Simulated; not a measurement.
**CuSe2 (1T sheet): how robust is the cRPA U?**

Aim: hold the target of a cRPA run on CuSe2 (1T sheet) and move one thing at a time.

Main program and level: unnamed code; constrained RPA on PBE, plane waves, PAW.

## 1. Set-up

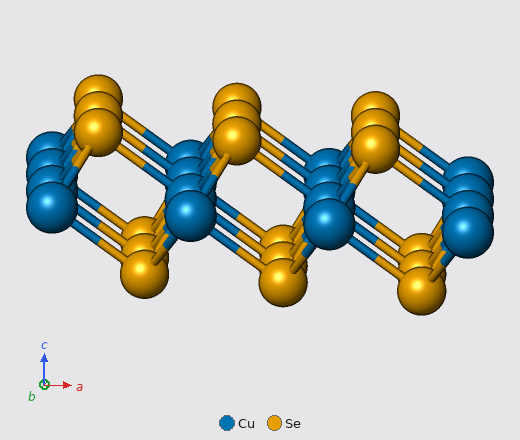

The cell as given, nearly edge on (copper blue, selenium orange). 3×3×1 cells are drawn. Some periodic images of atoms are drawn too.

The cell holds 3 atoms: 1 Cu and 2 Se. Cell: a = 3.451 Å, b = 3.451 Å, c = 29.782 Å, α = 90.0°, β = 90.0°, γ = 120.0°. Vacuum lies along c.

The structure was relaxed with PBE. The structure was generated from a model, not taken from a measurement. The runs that relaxed it are not among those shown. The program's search for lower electronic states was switched off, so nothing shows that the state found is the lowest. The default PAW set here is soft_2. Its files were made with PBE. The Coulomb interaction is cut off across the vacuum.

## 2. Base: Cu d + anion p, bands v10 to c1, 6×6×1 mesh, medium accuracy

Constrained RPA screens the interaction with every transition except those inside the target bands, which a later many-body model would treat itself.

The input, input.yaml:

```yaml
crystal:
  lattice:
    - [-2.44019308, 2.44019308, 0.0]
    - [0.0, -2.44019308, 2.44019308]
    - [17.19467229, 17.19467229, 17.19467229]
  atoms:
    - { symbol: Cu, position: [0.0, 0.0, 0.3188334172] }
    - { symbol: Se, position: [0.3333333333, 0.6666666667, 0.3674061846] }
    - { symbol: Se, position: [0.6666666667, 0.3333333333, 0.2702606498] }
  periodic: [true, true, false]
kpoints:
  mp_grid: { grid: [12, 12, 1] }
hamiltonian:
  xc: pbe
scf:
  occupations: { method: gaussian, width: 0.08 }
  n_extra_bands: 19
  max_iter: 150
  lower_state_search: "off"
output:
  crpa:
    kmesh: [6, 6, 1]
    target_bands: [v10, c1]
    projections: [{ species: Cu, l: d, shell: 3 }, { species: Se, l: p, shell: 4 }]
  local_orbitals:
    kmesh: [12, 12, 1]
    orbitals: [{ species: Cu, l: d, shell: 3 }, { species: Se, l: p, shell: 4 }]
    window: { bands: [v10, c1] }
    seedname: lo
```

Started as:

```sh
> dft run input.yaml --threads 8 --pin off --max-ram 14745MiB --backend cpu --events-out ev --progress --plain --runs-dir out
```

Numbers of over 12 decimals in the logs are rounded to 6 here.

The program printed:

```text
scf.n_extra_bands = 19 over 26 filled bands (N_el = 51.0): the run solves 45 bands
Engine: dft, aarch64-unknown-linux-gnu
Pseudopotentials: kind: paw
Pseudopotential: Cu, paw, valence charge 19, recommended cutoff 420 eV (normal), Cu.paw
Pseudopotential: Se, paw, valence charge 16, recommended cutoff 420 eV (normal), Se.paw
Functional definition: PBE
  parameter kappa = 0.804
  parameter beta = 0.066725
  exchange = pbe_x(kappa = kappa, mu = beta*pi^2/3)
  correlation = pbe_c(beta = beta)
Crystal: 3 atoms, lattice volume = 307.159 Å³
Basis set: ecut = 420 eV, 5943 PW (Γ)
Bands: 45, of which v1, the nominal top of the filled ones, is band 26 counted from 1 (25 counted from 0)
Symmetry: 12 space group operations
Space group: P-3m1 (ITA 164), of the structure as read, at distance tolerance 6.7e-5 Å
k-points: 19 of 144
Non-local potential: Cu, projectors of the file, l = 0: 3, l = 1: 2, l = 2: 3, l = 3: 1
Non-local potential: Se, projectors of the file, l = 0: 2, l = 1: 2, l = 2: 3, l = 3: 1
PAW form: soft (Blöchl's): semilocal exchange-correlation on the pseudo side does not see the compensation charge
PAW one-centre angular grid: Cu, 590 points (default); XC on 64 Gauss nodes
PAW one-centre angular grid: Se, 590 points (default); XC on 64 Gauss nodes
Initial density: superposition of atomic densities (neutral atoms: chi_scale 0, normalization atom), corrected by the library's trained network
Initial wavefunctions: pseudopotential atomic-orbital guess
Functional: x = pbe(κ = 0.804, μ = 0.219515), c = pbe(β = 0.066725)
SCF iter   1: F=—  HF=-17562.835818 eV  |F-HF|=—  |Δ(HF+E_count)|=         —  Δρ=2.69e-3  dr2=2.42e-2  ethr=1.77e-3  ⟨swp⟩=10.4  Hψ=5293  notcnv=0  defer=159
preconditioner: auto → LDOS  [metal: Δε(μ)=0.028 eV  Ē_g=13.576 eV  σ=0.080 eV  W_gap=0.19  n_scr=18 (ndim 8)  ℏωp=10.2 eV  f_vac=0.777  D(μ)=3.15/eV (n_scr^D=12)  β→1.0]
SCF iter   2: F=—  HF=-17562.825816 eV  |F-HF|=—  |Δ(HF+E_count)|=   1.00e-2  Δρ=1.65e-3  dr2=7.52e-3  ethr=4.74e-5  ⟨swp⟩=3.1  Hψ=1622  notcnv=0  defer=258
SCF iter   3: F=—  HF=-17562.824866 eV  |F-HF|=—  |Δ(HF+E_count)|=   9.50e-4  Δρ=5.23e-4  dr2=1.36e-3  ethr=1.47e-5  ⟨swp⟩=2.6  Hψ=965  notcnv=0  defer=258
SCF iter   4: F=—  HF=-17562.824963 eV  |F-HF|=—  |Δ(HF+E_count)|=   9.76e-5  Δρ=4.08e-4  dr2=3.49e-4  ethr=2.66e-6  ⟨swp⟩=3.0  Hψ=1049  notcnv=0  defer=258
SCF iter   5: F=—  HF=-17562.824943 eV  |F-HF|=—  |Δ(HF+E_count)|=   2.06e-5  Δρ=2.24e-4  dr2=8.14e-5  ethr=6.85e-7  ⟨swp⟩=2.6  Hψ=1166  notcnv=0  defer=258
SCF iter   6: F=—  HF=-17562.824971 eV  |F-HF|=—  |Δ(HF+E_count)|=   2.83e-5  Δρ=5.91e-5  dr2=9.34e-6  ethr=1.60e-7  ⟨swp⟩=2.8  Hψ=1430  notcnv=0  defer=258
[...]
Free energy (F): -17562.824998 eV
Harris-Foulkes:  -17562.824997 eV  (|F-HF|=1.28e-7)
Internal energy: -17562.813618 eV  (E = F + TS)
E sigma→0 (E₀):  -17562.819308 eV
Entropy (-TS):   -0.011379 eV (-3.793 meV/atom)
Fermi energy:    -5.384658 eV
--- Per-component energies (eV) ---
  E_band       = -1992.235661
  E_kinetic    = 532.487470
  E_local      = -147063.193575  (includes V_loc(G=0)·N_el)
  E_nonlocal   = -803.872311
  E_hartree    = 72830.249344
  E_xc         = -296.287003
  E_vxc        = -309.659976  (∫ρ·V_xc dr)
  E_paw        = -5482.479977  (= ΣΔE_a)
  E_vpaw       = -8.493015  (= ΣTr[D̂ρ^β])
  E_aug_tail   = -0.000904  (compensation charges beyond the density's cutoff)
  E_ewald      = 62720.283338
  E_smearing   = -0.011379  (= −TS)
  E_closure    = -0.000000  (closes the sum)
  Σ components = -17562.824998   (vs F -17562.824998, Δ=0.00e0)
--- Band table (eV; the first three rows and the last of 19) ---
  k-point 0: bands = [... 22 lower, -6.7610, -4.8553, -4.8553, -4.0338, -4.0338, -0.9845, -0.3773, 0.3477, ... 15 higher]
  k-point 1: bands = [... 22 lower, -6.6548, -5.3909, -5.0096, -4.5075, -4.0831, -0.7771, -0.2763, 0.5096, ... 15 higher]
  k-point 2: bands = [... 22 lower, -6.5284, -6.3315, -5.4413, -5.4045, -4.2041, -0.3391, 0.0038, 0.8986, ... 15 higher]
  k-point 18: bands = [... 22 lower, -8.5011, -7.7831, -7.7831, -5.5556, -5.5556, -0.3777, 1.8128, 1.8128, ... 15 higher]
  the weakly bound empty levels are not read free of the cell's end (no_gap_told)
--- cRPA (band scheme, projected local orbitals): target bands 17..27 (1-based), 11 Wannier function(s), 6×6×1 mesh, 54 bands' worth read of 59 solved, ecut_chi 136.0 eV, v(q+G=0) probe_charge, pair densities all_electron ---
  bands read: the sum over 54 bands ends inside a degenerate multiplet in 2 slots, whose members it reads at an even weight; the widest, k=14: bands 54 to 55 (counted from 1) at 1/2 each
  χ-basis size per q: N_G = 1095..1143
  window electrons = 19.0000, filled by tetrahedron_uncorrected; constrained ε̄⁻¹(q = 0, 0) head = 0.776582; min gauge Gram eig = 0.6508
  Kanamori averages over each shell's own Wannier functions (sites counted from 0, functions from 1):
  Each shell's averages of U are screened by what lies outside the whole window alone: parameters of one model of all the shells.
    Site 0, 3D, 5 of 5 d orbitals (Wannier functions 1, 2, 3, 4, 5; wannier90's mr 1, 2, 3, 4, 5):
      screened: U = 9.8022 eV, U' = 8.2166 eV, J = 0.7929 eV
      screened, to within: U = 1.6e-2 eV, U' = 1.6e-2 eV, J = 1.4e-3 eV
      bare: V = 27.4460 eV, V' = 25.5393 eV, J = 0.9509 eV
    Site 1, 4P, 3 of 3 p orbitals (Wannier functions 6, 7, 8; wannier90's mr 1, 2, 3):
      screened: U = 5.6225 eV, U' = 4.7324 eV, J = 0.3997 eV
      screened, to within: U = 1.3e-2 eV, U' = 1.3e-2 eV, J = 7.4e-4 eV
      bare: V = 11.2027 eV, V' = 9.8469 eV, J = 0.6010 eV
    Site 2, 4P, 3 of 3 p orbitals (Wannier functions 9, 10, 11; wannier90's mr 1, 2, 3):
      screened: U = 5.6225 eV, U' = 4.7324 eV, J = 0.3997 eV
      screened, to within: U = 1.3e-2 eV, U' = 1.3e-2 eV, J = 7.4e-4 eV
      bare: V = 11.2027 eV, V' = 9.8469 eV, J = 0.6010 eV
  Hermiticity witness max|P − P†| over intra, direct and exchange elements: 8.88e-15 eV (screened), 8.89e-16 eV (bare)
  Reality witness max|Im| over intra, direct and exchange elements: 1.30e-11 eV (screened), 3.35e-12 eV (bare)
[key lines of the parts left out:]
SCF converged after 8 iterations
```

Wall time 8.6 min (8 threads of Arm Neoverse V2, shared host); peak memory 3.2 GiB.

Numbers from this step:

- U: 9.802 eV
- U prime (inter-orbital): 8.217 eV
- J: 0.7929 eV
- bare V: 27.45 eV
- bare J: 0.9509 eV
- stated bound on U: 0.01597 eV
- U over bare V: 0.3571
- electrons in the window: 19.00
- head of the constrained inverse dielectric matrix: 0.7766
- least eigenvalue of the projection's overlap: 0.6508
- target functions: 11
- bands in the sums: 54
- r.m.s. miss of the model bands: 2.29e-4 eV
- width of the target bands: 7.327 eV
- weight of the projected orbitals in the window: 0.9568

On the Cu d shell, screening brings the on-site interaction from 27.4 eV down to U = 9.80 eV.

## 3. Changed: 3×3×1 mesh

input.yaml, the sections that differ from step 2:

```yaml
output:
  crpa:
    kmesh: [3, 3, 1]
    target_bands: [v10, c1]
    projections: [{ species: Cu, l: d, shell: 3 }, { species: Se, l: p, shell: 4 }]
# crystal, kpoints, hamiltonian, scf: as in step 2
```

The program printed:

```text
[...]
Crystal: 3 atoms, lattice volume = 307.159 Å³
Basis set: ecut = 420 eV, 5943 PW (Γ)
Bands: 45, of which v1, the nominal top of the filled ones, is band 26 counted from 1 (25 counted from 0)
[... 1 set-up line as in the run before ...]
[...]
k-points: 19 of 144
[...]
SCF iter   1: F=—  HF=-17562.835818 eV  |F-HF|=—  |Δ(HF+E_count)|=         —  Δρ=2.69e-3  dr2=2.42e-2  ethr=1.77e-3  ⟨swp⟩=10.4  Hψ=5293  notcnv=0  defer=159
[...]
SCF iter   8: F=-17562.824998 eV  HF=-17562.824997 eV  |F-HF|=1.28e-7  |Δ(HF+E_count)|=   4.59e-6  Δρ=6.06e-6  dr2=8.52e-8  ethr=1.96e-10  ⟨swp⟩=20.5  Hψ=6773  notcnv=0
SCF 1 converged in 8 iterations: F = -17562.824998 eV  dr2 = 8.52e-8
[...]
NSCF: frozen V_eff on 3 k-points
[...]
cRPA screening: q 1/9
cRPA screening: q 2/9
cRPA screening: q 6/9 (q-point 5)
cRPA screening: q 8/9 (q-point 6)
SCF converged after 8 iterations
[...]
k-point 2: bands = [... 22 lower, -6.5284, -6.3315, -5.4413, -5.4045, -4.2041, -0.3391, 0.0038, 0.8986, ... 15 higher]
  k-point 18: bands = [... 22 lower, -8.5011, -7.7831, -7.7831, -5.5556, -5.5556, -0.3777, 1.8128, 1.8128, ... 15 higher]
  the weakly bound empty levels are not read free of the cell's end (no_gap_told)
[...]
χ-basis size per q: N_G = 1095..1143
[...]
screened: U = 9.4577 eV, U' = 7.8724 eV, J = 0.7925 eV
      screened, to within: U = 1.8e-2 eV, U' = 1.8e-2 eV, J = 1.6e-3 eV
      bare: V = 27.4610 eV, V' = 25.5545 eV, J = 0.9507 eV
    Site 1, 4P, 3 of 3 p orbitals (Wannier functions 6, 7, 8; wannier90's mr 1, 2, 3):
      screened: U = 5.4815 eV, U' = 4.5719 eV, J = 0.4069 eV
      screened, to within: U = 1.3e-2 eV, U' = 1.3e-2 eV, J = 9.6e-4 eV
      bare: V = 11.4199 eV, V' = 10.0411 eV, J = 0.6098 eV
    Site 2, 4P, 3 of 3 p orbitals (Wannier functions 9, 10, 11; wannier90's mr 1, 2, 3):
      screened: U = 5.4815 eV, U' = 4.5719 eV, J = 0.4069 eV
      screened, to within: U = 1.3e-2 eV, U' = 1.3e-2 eV, J = 9.6e-4 eV
      bare: V = 11.4199 eV, V' = 10.0411 eV, J = 0.6098 eV
[...]
[key lines of the parts left out:]
Free energy (F): -17562.824998 eV
Fermi energy:    -5.384658 eV
```

Run time: 57 s. Hardware: 8 threads; peak memory 3 GiB.

This step gave:

| Quantity | Value |
| --- | --- |
| U | 9.458 eV |
| U prime (inter-orbital) | 7.872 eV |
| J | 0.7925 eV |
| bare V | 27.46 eV |
| bare J | 0.9507 eV |
| stated bound on U | 0.01724 eV |
| U over bare V | 0.3444 |
| electrons in the window | 19.00 |
| head of the constrained inverse dielectric matrix | 0.6876 |
| least eigenvalue of the projection's overlap | 0.6750 |
| target functions | 11 |
| bands in the sums | 54 |
| width of the target bands | 7.327 eV |
| weight of the projected orbitals in the window | 0.9568 |

On the Cu d shell, screening brings the on-site interaction from 27.5 eV down to U = 9.46 eV.

## 4. Changed: accuracy high

input.yaml: that of step 3 with these lines changed.

```diff
@@ -21,4 +21,5 @@
   crpa:
-    kmesh: [3, 3, 1]
+    kmesh: [6, 6, 1]
     target_bands: [v10, c1]
     projections: [{ species: Cu, l: d, shell: 3 }, { species: Se, l: p, shell: 4 }]
+    accuracy: high
```

The program printed:

```text
[...]
Crystal: 3 atoms, lattice volume = 307.159 Å³
Basis set: ecut = 420 eV, 5943 PW (Γ)
Bands: 45, of which v1, the nominal top of the filled ones, is band 26 counted from 1 (25 counted from 0)
[... 1 set-up line as in the run before ...]
[...]
k-points: 19 of 144
[...]
screened: U = 5.6226 eV, U' = 4.7325 eV, J = 0.3997 eV
      screened, to within: U = 1.5e-3 eV, U' = 1.5e-3 eV, J = 9.9e-5 eV
      bare: V = 11.2027 eV, V' = 9.8469 eV, J = 0.6010 eV
    Site 2, 4P, 3 of 3 p orbitals (Wannier functions 9, 10, 11; wannier90's mr 1, 2, 3):
      screened: U = 5.6226 eV, U' = 4.7325 eV, J = 0.3997 eV
      screened, to within: U = 1.5e-3 eV, U' = 1.5e-3 eV, J = 9.9e-5 eV
      bare: V = 11.2027 eV, V' = 9.8469 eV, J = 0.6010 eV
[...]
[key lines of the parts left out:]
SCF converged after 8 iterations
Free energy (F): -17562.824998 eV
Fermi energy:    -5.384658 eV
```

Elapsed: 9.9 min, on 8 threads; peak memory 3.3 GiB; 76 min of CPU time.

This step gave:

```yaml
u: 9.803 eV
u_prime_inter_orbital: 8.217 eV
j: 0.7929 eV
bare_v: 27.45 eV
bare_j: 0.9509 eV
stated_bound_on_u: 0.001989 eV
u_over_bare_v: 0.3572
electrons_in_the_window: 19.00
head_of_the_constrained_inverse_dielectric_matrix: 0.7766
least_eigenvalue_of_the_projection_s_overlap: 0.6508
target_functions: 11
bands_in_the_sums: 54
width_of_the_target_bands: 7.327 eV
weight_of_the_projected_orbitals_in_the_window: 0.9568
```

On the Cu d shell, screening brings the on-site interaction from 27.4 eV down to U = 9.80 eV.

## 5. Changed: sums over states on smooth products

input.yaml: that of step 4 with these lines changed.

```diff
@@ -24,2 +24,5 @@
     projections: [{ species: Cu, l: d, shell: 3 }, { species: Se, l: p, shell: 4 }]
-    accuracy: high
+    accuracy: sum_over_states
+    pair_densities: pseudo
+    n_empty_bands: 52
+    ecut_chi: 136
```

The program printed:

```text
[...]
Crystal: 3 atoms, lattice volume = 307.159 Å³
Basis set: ecut = 420 eV, 5943 PW (Γ)
Bands: 45, of which v1, the nominal top of the filled ones, is band 26 counted from 1 (25 counted from 0)
[... 1 set-up line as in the run before ...]
[...]
k-points: 19 of 144
[...]
screened: U = 11.7915 eV, U' = 9.9197 eV, J = 0.9328 eV
      bare: V = 27.4460 eV, V' = 25.5393 eV, J = 0.9509 eV
    Site 1, 4P, 3 of 3 p orbitals (Wannier functions 6, 7, 8; wannier90's mr 1, 2, 3):
      screened: U = 5.8692 eV, U' = 4.8188 eV, J = 0.4691 eV
      bare: V = 11.2027 eV, V' = 9.8469 eV, J = 0.6010 eV
    Site 2, 4P, 3 of 3 p orbitals (Wannier functions 9, 10, 11; wannier90's mr 1, 2, 3):
      screened: U = 5.8692 eV, U' = 4.8188 eV, J = 0.4691 eV
      bare: V = 11.2027 eV, V' = 9.8469 eV, J = 0.6010 eV
[...]
[key lines of the parts left out:]
SCF converged after 8 iterations
Free energy (F): -17562.824998 eV
Fermi energy:    -5.384658 eV
```

Run time: 25 s. Hardware: 8 threads; peak memory 1.1 GiB; 3 min of CPU time.

This variant gives U = 11.79 eV against 9.80 eV. It is a finite sum over empty states with no bound on its error and stays out of the table below.

## 6. Changed: one k-point

input.yaml: that of step 5 with these lines changed.

```diff
@@ -21,8 +21,4 @@
   crpa:
-    kmesh: [6, 6, 1]
+    kmesh: [1, 1, 1]
     target_bands: [v10, c1]
     projections: [{ species: Cu, l: d, shell: 3 }, { species: Se, l: p, shell: 4 }]
-    accuracy: sum_over_states
-    pair_densities: pseudo
-    n_empty_bands: 52
-    ecut_chi: 136
```

The program printed:

```text
[...]
Crystal: 3 atoms, lattice volume = 307.159 Å³
Basis set: ecut = 420 eV, 5943 PW (Γ)
Bands: 45, of which v1, the nominal top of the filled ones, is band 26 counted from 1 (25 counted from 0)
[... 1 set-up line as in the run before ...]
[...]
k-points: 19 of 144
[...]
screened: U = 3.4822 eV, U' = 2.4516 eV, J = 0.4511 eV
      screened, to within: U = 1.1e-2 eV, U' = 1.1e-2 eV, J = 2.0e-3 eV
      bare: V = 13.9755 eV, V' = 12.4931 eV, J = 0.7174 eV
    Site 2, 4P, 3 of 3 p orbitals (Wannier functions 9, 10, 11; wannier90's mr 1, 2, 3):
      screened: U = 3.4822 eV, U' = 2.4516 eV, J = 0.4511 eV
      screened, to within: U = 1.1e-2 eV, U' = 1.1e-2 eV, J = 2.0e-3 eV
      bare: V = 13.9755 eV, V' = 12.4931 eV, J = 0.7174 eV
[...]
[key lines of the parts left out:]
SCF converged after 8 iterations
Free energy (F): -17562.824998 eV
Fermi energy:    -5.384658 eV
```

It took 12 s on 8 threads; peak memory 2.8 GiB; 81 s of CPU time.

The run ended normally, though the input holds a fault or crude settings.

The fault put into this input: one k-point. It printed U = 6.74 eV, which is no property of the model meant.

## 7. Changed: r2SCAN

This step: constrained RPA on r2SCAN, plane waves, PAW.

input.yaml: that of step 6 with these lines changed.

```diff
@@ -13,3 +13,3 @@
 hamiltonian:
-  xc: pbe
+  xc: r2scan
 scf:
@@ -21,3 +21,3 @@
   crpa:
-    kmesh: [1, 1, 1]
+    kmesh: [6, 6, 1]
     target_bands: [v10, c1]
```

The program printed:

```text
[...]
Crystal: 3 atoms, lattice volume = 307.159 Å³
Basis set: ecut = 500 eV, 7813 PW (Γ), exchange–correlation on 108×108×900 points (64 copies of the dense FFT grid, shifted against one another)
Bands: 45, of which v1, the nominal top of the filled ones, is band 26 counted from 1 (25 counted from 0)
[... 1 set-up line as in the run before ...]
[...]
k-points: 19 of 144
[...]
screened: U = 5.9097 eV, U' = 4.9935 eV, J = 0.4117 eV
      screened, to within: U = 1.4e-2 eV, U' = 1.4e-2 eV, J = 7.7e-4 eV
      bare: V = 11.2915 eV, V' = 9.9205 eV, J = 0.6087 eV
    Site 2, 4P, 3 of 3 p orbitals (Wannier functions 9, 10, 11; wannier90's mr 1, 2, 3):
      screened: U = 5.9097 eV, U' = 4.9935 eV, J = 0.4117 eV
      screened, to within: U = 1.4e-2 eV, U' = 1.4e-2 eV, J = 7.7e-4 eV
      bare: V = 11.2915 eV, V' = 9.9205 eV, J = 0.6087 eV
[...]
[key lines of the parts left out:]
SCF converged after 10 iterations
Free energy (F): -17586.964197 eV
Fermi energy:    -5.606238 eV
```

The job ended after 18 min (8 threads; peak memory 4.1 GiB).

Numbers from this step:

```
U                                                 : 10.36 eV
U prime (inter-orbital)                           : 8.756 eV
J                                                 : 0.8044 eV
bare V                                            : 27.63 eV
bare J                                            : 0.9600 eV
stated bound on U                                 : 0.01687 eV
U over bare V                                     : 0.3751
electrons in the window                           : 19.00
head of the constrained inverse dielectric matrix : 0.7885
least eigenvalue of the projection's overlap      : 0.6640
target functions                                  : 11
bands in the sums                                 : 54
width of the target bands                         : 7.528 eV
weight of the projected orbitals in the window    : 0.9582
```

On the Cu d shell, screening brings the on-site interaction from 27.6 eV down to U = 10.36 eV.

## 8. Side by side

Times are wall times on 8 threads of Arm Neoverse V2, shared host, good to a factor of about two.

```
          run  bare V (eV)  U (eV)  J (eV)  bound on U (eV)  width (eV)     time
target window        27.45   9.802   0.793           0.0160        7.33  8.6 min
   3×3×1 mesh        27.46   9.458   0.792           0.0172        7.33     57 s
accuracy high        27.45   9.803   0.793           0.0020        7.33  9.9 min
       r2SCAN        27.63  10.362   0.804           0.0169        7.53   18 min
```

## 9. Results

```json
{"target window": "U 9.80 eV, J 0.79 eV", "3×3×1 mesh": "U 9.46 eV, J 0.79 eV", "accuracy high": "U 9.80 eV, J 0.79 eV", "r2SCAN": "U 10.36 eV, J 0.80 eV"}
```

**Reading.** 3×3×1 mesh moves U by −0.34 eV at 0.11 times the time. Accuracy high moves U by +0.001 eV (within the solver's bounds, for the mean over orbitals). r2SCAN moves U by +0.56 eV at 2.1 times the time. The printed bound covers the solver alone, not the mesh, and no denser mesh than the base was run. The parent state is non-magnetic and the interaction static (zero frequency); U depends on the window and the orbitals, so it belongs to this model alone. A window that holds the anion p bands defines a model with explicit ligands; its U belongs to that model and is not the U of DFT+U.

[Paths, hosts, dates, memory and timing lines, banners, echoed tables and standing remarks are left out of the program output.]

[Logs are printed without paths, hosts, clocks, repeated set-up lines and the standing remarks that a program may print on its own settings, such as how far it seeks lower states.]

[Runs of the session that timed out or met a known fault of the program may be left out.]

[Hosts, paths, dates, database ids (printed as entryN), source tags and the programs' standing remarks are cut or masked in the printed files.]
